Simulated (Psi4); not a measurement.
# CH6SeSn (SMILES C[Se][SnH3]): a chain of runs, part 2 of 3

Psi4 1.11. The steps go on from the part before.

**3. A geometry optimisation at PBE0-D4/def2-TZVP (density fitting, core potential) (run 2)**

ch6sesn.dat reads:

```
memory 5.5 GB

molecule m {
  0 1
  C     -0.724213     1.159635    -1.089125
  Se    -0.526554    -0.803443    -1.232626
  Sn     0.724852    -1.148282     0.975225
  H     -1.332365     1.436154    -0.207799
  H      0.262762     1.657446    -1.047583
  H     -1.250438     1.481233    -2.007645
  H      2.188525    -0.221870     0.962266
  H      1.064783    -2.836002     1.089514
  H     -0.260969    -0.628996     2.301692
  units angstrom
  symmetry c1
}

set {
  basis def2-TZVP
  scf_type df
  geom_maxiter 50
  max_force_g_convergence 0.0002
}

energy_value, wavefunction = optimize("pbe0-d4", return_wfn=True)
```

Launch:

```console
psi4 -n 2 ch6sesn.dat ch6sesn.out
```

ch6sesn.out:

```text
Psi4 1.11 release

gradient() will perform analytic gradient computation.

   => Loading Basis Set <=

    Name: DEF2-TZVP
    Role: ORBITAL
    Keyword: BASIS

    !!!  WARNING: ECP capability is in beta. Please check occupations closely.  !!!

   => PBE0-D4(BJ,EEQ)ATM: Empirical Dispersion <=

        a1 =       0.400856
        a2 =       5.029288
       alp =      16.000000
        s6 =       1.000000
        s8 =       1.200655
        s9 =       1.000000
        ga =       3.000000
        gc =       2.000000
        wf =       6.000000

         ---------------------------------------------------------
                                   SCF
                              RKS Reference
                        2 Threads,   5245 MiB Core
         ---------------------------------------------------------

  ==> Geometry <==

    Molecular point group: c1
    Full point group: C1

    Geometry (in Angstrom), charge = 0, multiplicity = 1:

       Center              X                  Y                   Z               Mass
    ------------   -----------------  -----------------  -----------------  -----------------
         C           -0.893206988714     2.018326382862    -1.118748389698    12.000000000000
         SE          -0.695547988714     0.055248382862    -1.262249389698    79.916521800000
         SN           0.555858011286    -0.289590617138     0.945601610302   119.902201630000
[... 5 lines of this table left out ...]
         H           -0.429962988714     0.229695382862     2.272068610302     1.007825032230

  Running in c1 symmetry.

  Rotational constants: A =      0.28174  B =      0.04396  C =      0.03902 [cm^-1]
  Rotational constants: A =   8446.28695  B =   1317.76981  C =   1169.86117 [MHz]
  Nuclear repulsion =  308.822577519626464

  Charge       = 0
  Multiplicity = 1
  Electrons    = 68
  Nalpha       = 34
  Nbeta        = 34

  ==> Algorithm <==

  SCF Algorithm Type is DF.
  DIIS enabled.
  MOM disabled.
  Fractional occupation disabled.
  Guess Type is SAD.
  Energy threshold   = 1.00e-08
  Density threshold  = 1.00e-08
  Integral threshold = 1.00e-12

  ==> Primary Basis <==

  Basis Set: DEF2-TZVP
    Blend: DEF2-TZVP
    Number of shells: 67
    Number of basis functions: 165
    Number of Cartesian functions: 186
    Spherical Harmonics?: true
    Max angular momentum: 3

  Core potential: DEF2-TZVP
    Number of shells: 4
    Number of ECP primitives: 18
    Number of ECP core electrons: 28
    Max angular momentum: 3

  ==> DFT Potential <==

   => LibXC <=

    Version 7.1.2

   => Composite Functional: PBE0-D4BJEEQATM <=

    PBE0-d4bjeeqatm Hyb-GGA Exchange-Correlation Functional

    Deriv               =              1
    GGA                 =           TRUE
    Meta                =          FALSE

    Exchange Hybrid     =           TRUE
    MP2 Hybrid          =          FALSE

   => Exchange Functionals <=

    0.7500   Perdew, Burke & Ernzerhof

   => Exact (HF) Exchange <=

    0.2500               HF

   => Correlation Functionals <=

    1.0000   Perdew, Burke & Ernzerhof

   => LibXC Density Thresholds  <==

    XC_HYB_GGA_XC_PBEH:  1.00E-15

   => Molecular Quadrature <=

    Radial Scheme          =       TREUTLER
    Pruning Scheme         =           NONE
    Nuclear Scheme         =       TREUTLER

    Blocking Scheme        =         OCTREE
    BS radius alpha        =              1
    Pruning alpha          =              1
    Radial Points          =             75
    Spherical Points       =            302
    Total Points           =         195223
    Total Blocks           =           1503
    Max Points             =            256
    Max Functions          =            159
    Weights Tolerance      =       1.00E-15

   => Loading Basis Set <=

    Name: (DEF2-TZVP AUX)
    Role: JKFIT
    Keyword: DF_BASIS_SCF

  ==> Integral Setup <==

  DFHelper Memory: AOs need 0.141 GiB; user supplied 3.181 GiB.
  SCF_SUBTYPE=INCORE selected. In-core MEM_DF algorithm will be used.
  Using in-core AOs.

  ==> MemDFJK: Density-Fitted J/K Matrices <==

    J tasked:                   Yes
    K tasked:                   Yes
    wK tasked:                   No
    Memory [MiB]:              3257
    Algorithm:                 Core
    Schwarz Cutoff:           1E-12
    Mask sparsity (%):       3.5262
    Fitting Condition:        1E-10

   => Auxiliary Basis Set <=

  Basis Set: (DEF2-TZVP AUX)
    Blend: DEF2-UNIVERSAL-JKFIT
    Number of shells: 167
    Number of basis functions: 667
    Number of Cartesian functions: 889
    Spherical Harmonics?: true
    Max angular momentum: 5

  Cached 100.0% of DFT collocation blocks in 0.660 [GiB].

  Minimum eigenvalue in the overlap matrix is 1.4143650097E-03.
  Reciprocal condition number of the overlap matrix is 2.0702386504E-04.
    Using symmetric orthogonalization.

  ==> Pre-Iterations <==

  SCF Guess: Superposition of Atomic Densities via on-the-fly atomic UHF (no occupation information).

 WARNING: Atomic UHF is not converging! Try casting from a smaller basis or call Rob at CCMST.
   -------------------------
    Irrep   Nso     Nmo
   -------------------------
     A        165     165
   -------------------------
    Total     165     165
   -------------------------

  ==> Iterations <==

                           Total Energy        Delta E     RMS |[F,P]|

[... 2 lines left out ...]
   @DF-RKS iter   2: -2656.26148603860429    1.02541e-01   1.42987e-02 DIIS/ADIIS
[... 2 lines left out ...]
   @DF-RKS iter   5: -2657.25783561534718   -6.03277e-03   1.00491e-04 DIIS/ADIIS
[... 2 lines left out ...]
   @DF-RKS iter   8: -2657.25795119201348   -1.45725e-07   6.20077e-07 DIIS
[... 2 lines left out ...]
   @DF-RKS iter  11: -2657.25795119714985   -6.91216e-11   1.33922e-08 DIIS
[... 28 lines left out ...]
    Final Occupation by Irrep:
[... 10 lines left out ...]
    One-Electron Energy =               -4391.5251182443653306
[... 2 lines left out ...]
    Empirical Dispersion Energy =          -0.0060274994086661
[... 16 lines left out ...]
 Dipole X            :         32.4549996          -32.3533646            0.1016350
[... 81 lines left out ...]
    Weights Tolerance      =       1.00E-15
[... 54 lines left out ...]
	   Step    Total Energy     Delta E     Max Force     RMS Force      Max Disp      RMS Disp   ~
[... 90 lines left out ...]
    !!!  WARNING: ECP capability is in beta. Please check occupations closely.  !!!
[... 53 lines left out ...]
   @DF-RKS iter   1: -2657.25904417518814    4.78000e-02   1.13119e-04 DIIS/ADIIS
[... 2 lines left out ...]
   @DF-RKS iter   4: -2657.25929500446000   -2.26371e-06   7.56676e-06 DIIS
[... 2 lines left out ...]
   @DF-RKS iter   7: -2657.25929567301773   -1.20690e-09   1.30339e-07 DIIS
[... 2 lines left out ...]
  Energy and wave function converged.
[... 16 lines left out ...]
    Nuclear Repulsion Energy =            314.3312312813307585
[... 2 lines left out ...]
    DFT Exchange-Correlation Energy =     -85.0944572487478013
[... 2 lines left out ...]
    Total Energy =                      -2657.2592956732382845
[... 16 lines left out ...]
 Dipole Z            :         52.0271592          -51.7320814            0.2950778
[... 92 lines left out ...]
	Measures of convergence in internal coordinates in au.
[... 76 lines left out ...]
    Weights Tolerance      =       1.00E-15
[... 39 lines left out ...]
   @DF-RKS iter   1: -2657.25937321327137   -8.59970e-03   2.47509e-05 DIIS
[... 2 lines left out ...]
   @DF-RKS iter   4: -2657.25938730313101   -1.21707e-07   1.02457e-06 DIIS
[... 2 lines left out ...]
   @DF-RKS iter   7: -2657.25938731589986   -1.17325e-10   3.05369e-08 DIIS
[... 8 lines left out ...]
    Final Occupation by Irrep:
[... 10 lines left out ...]
    One-Electron Energy =               -4400.1329990029889814
[... 2 lines left out ...]
    Empirical Dispersion Energy =          -0.0060911204072789
[... 16 lines left out ...]
 Dipole X            :         31.9250776          -31.8283021            0.0967754
[... 44 lines left out ...]
    Weights Tolerance      =       1.00E-15
[... 54 lines left out ...]
	   Step    Total Energy     Delta E     Max Force     RMS Force      Max Disp      RMS Disp
[... 91 lines left out ...]
                           Total Energy        Delta E     RMS |[F,P]|
[... 3 lines left out ...]
   @DF-RKS iter   2: -2657.25938891222313    1.06415e-07   5.21323e-06 DIIS
[... 2 lines left out ...]
   @DF-RKS iter   5: -2657.25938938537001   -1.53705e-10   7.26668e-08 DIIS
[... 2 lines left out ...]
  Energy and wave function converged.
[... 18 lines left out ...]
    Virtual:

      35A     -0.022993    36A      0.006785    37A      0.016594
      38A      0.037760    39A      0.050565    40A      0.079155
      41A      0.085824    42A      0.092783    43A      0.107581
[... 40 lines of this table left out ...]
     164A     36.955023   165A    113.640148

    Final Occupation by Irrep:
              A
    DOCC [    34 ]
    NA   [    34 ]
    NB   [    34 ]

  @DF-RKS Final Energy: -2657.25938938545141

   => Energetics <=

    Nuclear Repulsion Energy =            313.1652768033630991
    One-Electron Energy =               -4400.2154385274716333
    Two-Electron Energy =                1514.8847890341592120
    DFT Exchange-Correlation Energy =     -85.0879244784549797
    Empirical Dispersion Energy =          -0.0060922170467660
    VV10 Nonlocal Energy =                  0.0000000000000000
    Total Energy =                      -2657.2593893854514135

Computation Completed

Properties will be evaluated at   0.000000,   0.000000,   0.000000 [a0]

Properties computed using the SCF density matrix

 Multipole Moments:

 ------------------------------------------------------------------------------------
     Multipole            Electronic (a.u.)      Nuclear  (a.u.)        Total (a.u.)
 ------------------------------------------------------------------------------------

 L = 1.  Multiply by 2.5417464519 to convert [e a0] to [Debye]
 Dipole X            :         31.9113891          -31.8144881            0.0969011
 Dipole Y            :        -25.1129722           25.5652528            0.4522806
 Dipole Z            :         52.2614939          -51.9631003            0.2983936
 Magnitude           :                                                    0.5504419

 ------------------------------------------------------------------------------------

	total time  =          7 seconds =       0.12 minutes

         ------------------------------------------------------------
                                   SCF GRAD
         ------------------------------------------------------------

  ==> Geometry <==

    Molecular point group: c1
    Full point group: C1

    Geometry (in Angstrom), charge = 0, multiplicity = 1:

       Center              X                  Y                   Z               Mass
    ------------   -----------------  -----------------  -----------------  -----------------
         C           -0.883043091432     1.998835099839    -1.101259383076    12.000000000000
         SE          -0.681948581738     0.054835755032    -1.243943778778    79.916521800000
         SN           0.545945828858    -0.286880577507     0.931702469305   119.902201630000
[... 5 lines of this table left out ...]
         H           -0.436211958917     0.237997238515     2.227927930271     1.007825032230

  Nuclear repulsion =  313.165276803363099

   => Molecular Quadrature <=

    Radial Scheme          =       TREUTLER
    Pruning Scheme         =           NONE
    Nuclear Scheme         =       TREUTLER

    Blocking Scheme        =         OCTREE
    BS radius alpha        =              1
    Pruning alpha          =              1
    Radial Points          =             75
    Spherical Points       =            302
    Total Points           =         195107
    Total Blocks           =           1500
    Max Points             =            256
    Max Functions          =            159
    Weights Tolerance      =       1.00E-15

  -Total Gradient:
     Atom            X                  Y                   Z
    ------   -----------------  -----------------  -----------------
       1       -0.000013446257    -0.000082028104    -0.000031207348
       2        0.000006431962    -0.000008014115    -0.000006673959
       3       -0.000003803491     0.000042328444     0.000032515884
[... 5 lines of this table left out ...]
       9        0.000038725137    -0.000036913503    -0.000019446340

	total time  =          5 seconds =       0.08 minutes

    			-----------------------------------------

    			 OPTKING 3.0: for geometry optimizations

    			        with contributions from

    			-----------------------------------------

	                            ===> Fragment 1 <==

	 Z (Atomic Numbers)          Masses                          Geom
	       6.000000            12.000000         -1.66870960  3.77725091 -2.08107863
	      34.000000            79.916522         -1.28869605  0.10362456 -2.35071306
	      50.000000            119.902202         1.03168810 -0.54212572  1.76066250
[... 5 lines of this table left out ...]
	       1.000000             1.007825         -0.82432114  0.44974960  4.21017362

	 - Coordinate -           - BOHR/RAD -       - ANG/DEG -
	 R(1,2)           =         3.703059           1.959574
	 R(1,4)           =         2.056481           1.088243
	 R(1,5)           =         2.056550           1.088279
[... 23 lines of this table left out ...]
	 D(3,2,1,6)       =         3.135904         179.674089

	        --- Internal Coordinate Step in ANG or DEG, aJ/ANG or AJ/DEG ---
	-------------------------------------------------------------------------------
	           Coordinate      Previous         Force          Change          New
	           ----------      --------        ------          ------        ------
	               R(1,2)       1.95957       -0.00006        0.00002       1.95959
	               R(1,4)       1.08824       -0.00003        0.00000       1.08824
	               R(1,5)       1.08828       -0.00010       -0.00001       1.08826
[... 23 lines of this table left out ...]
	           D(3,2,1,6)     179.67409        0.00000        0.05455     179.72864
	-------------------------------------------------------------------------------

	                                 ==> Convergence Check <==

	Measures of convergence in internal coordinates in au.

	Criteria marked as inactive (o), active & met (*), and active & unmet ( ).

	----------------------------------------------------------------------------------------------
	   Step    Total Energy     Delta E     Max Force     RMS Force      Max Disp      RMS Disp
	----------------------------------------------------------------------------------------------
	  Convergence Criteria              o    2.00e-04 *             o             o             o
	----------------------------------------------------------------------------------------------
	     4   -2657.25938939   -2.07e-06 o    9.74e-05 *    3.51e-05 o    2.48e-03 o    8.26e-04 o  ~
	----------------------------------------------------------------------------------------------

Next Geometry in Ang
	Fragment 1 (Ang)

	    C  -0.8831437443   1.9987974642  -1.1007771778
	   Se  -0.6804544863   0.0550619185  -1.2450090195
	   Sn   0.5462432164  -0.2869816482   0.9311223809
[... 5 lines of this table left out ...]
	    H  -0.4367967578   0.2402633120   2.2259603793

    Final optimized geometry and variables:
    Molecular point group: c1
    Full point group: C1

    Geometry (in Angstrom), charge = 0, multiplicity = 1:

    C           -0.883043091432     1.998835099839    -1.101259383076
    SE          -0.681948581738     0.054835755032    -1.243943778778
    SN           0.545945828858    -0.286880577507     0.931702469305
[... 5 lines of this table left out ...]
    H           -0.436211958917     0.237997238515     2.227927930271

    Psi4 run time: 0:00:57.56

[set-up sections that repeat, and orbital energies of the middle runs, are left out above]
```

On the terminal:

```text
Optimizer: Optimization complete!
```

Wall time 59 s (2 threads of Intel Xeon Platinum 8259CL at 2.50GHz (Skylake/Cascade Lake), shared host); peak memory 1.3 GiB.

The path in brief:

```tsv
step	energy from the first frame kept (eV)	largest force (eV/Å)
0	0.0000	0.5866
1	-0.0366	0.1276
2	-0.0391	0.0167
3	-0.0391	0.0046
```

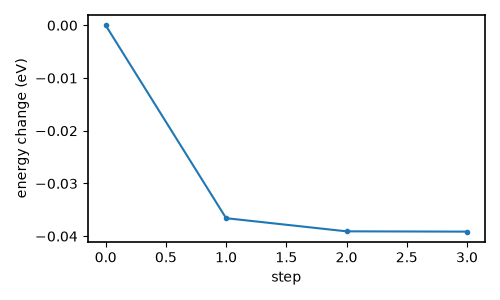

Energy along the run.

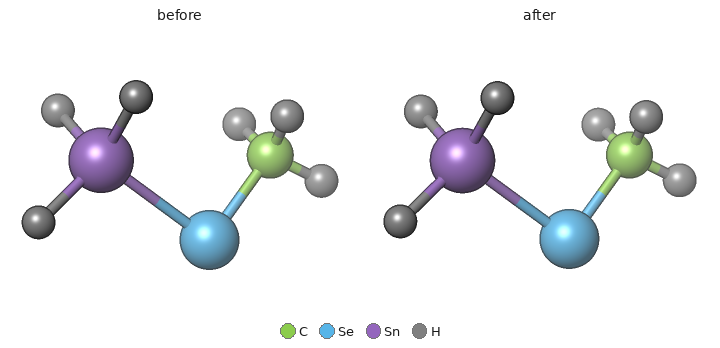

Before and after, at one scale.

After the run. Bond lengths: C1–Se2 1.960 Å, Se2–Sn3 2.521 Å, C1–H4 1.088 Å, C1–H5 1.088 Å, C1–H6 1.089 Å, Sn3–H7 1.709 Å, Sn3–H8 1.702 Å, Sn3–H9 1.709 Å. Some angles: C1–Se2–Sn3 97.0°, Se2–C1–H4 110.7°, Se2–C1–H5 110.7°, Se2–C1–H6 106.1°, Se2–Sn3–H7 109.2°, Se2–Sn3–H8 107.0°, Se2–Sn3–H9 109.4°, H4–C1–H5 110.6°, H4–C1–H6 109.3°, H5–C1–H6 109.3°.

Runs 3 to 7 aren't shown in full; the table further down has their settings and results.

**4. A single-point energy at wB97M-V/def2-TZVPP (density fitting, core potential) (run 8)**

calc.in reads:

```
memory 5500 mb

molecule {
  C     -0.714049     1.140144    -1.071636
  Se    -0.512955    -0.803856    -1.214320
  Sn     0.714940    -1.145572     0.961326
  H     -1.306486     1.402223    -0.197219
  H      0.259412     1.625265    -1.034448
  H     -1.239934     1.457023    -1.970942
  H      2.153921    -0.223974     0.944397
  H      1.052469    -2.809495     1.084902
  H     -0.267218    -0.620694     2.257551
  symmetry c1
}

set {
  basis def2-TZVPP
  scf_type df
  dft_radial_points 99
  dft_spherical_points 590
  dft_vv10_postscf true
}

energy('wb97m-v')
```

Launch:

```console
psi4 -i calc.in -o calc.out -n 2
```

calc.out (excerpt; [...] marks lines left out):

```text
[...]
    !!!  WARNING: ECP capability is in beta. Please check occupations closely.  !!!
[...]
  Running in c1 symmetry.
[...]
  Nuclear repulsion =  313.165253128586926
[...]
  Multiplicity = 1
[...]
  Nalpha       = 34
  Nbeta        = 34
[...]
    Number of basis functions: 213
[...]
 WARNING: Atomic UHF is not converging! Try casting from a smaller basis or call Rob at CCMST.
   -------------------------
[...]
   @DF-RKS iter   1: -2656.85430385185236   -3.38694e+00   9.80798e-03 ADIIS/DIIS
[...]
   @DF-RKS iter   8: -2657.63326194464753   -4.34796e-07   9.78730e-07 DIIS
[...]
  @DF-RKS Final Energy: -2657.36454166989597
   => Energetics <=
    Nuclear Repulsion Energy =            313.1652531285869259
    One-Electron Energy =               -4399.9828468648565831
    Two-Electron Energy =                1516.4021770776748781
    DFT Exchange-Correlation Energy =     -87.2186450962243214
    Empirical Dispersion Energy =           0.0000000000000000
    VV10 Nonlocal Energy =                  0.2695200849232467
    Total Energy =                      -2657.3645416698959707
[...]
```

Wall time 77 s (2 threads of Intel Xeon Platinum 8259CL at 2.50GHz (Skylake/Cascade Lake), shared host); peak memory 3.6 GiB.

Run 9 isn't shown in full; the table further down has it.

(Continued in part 3 of 3.)
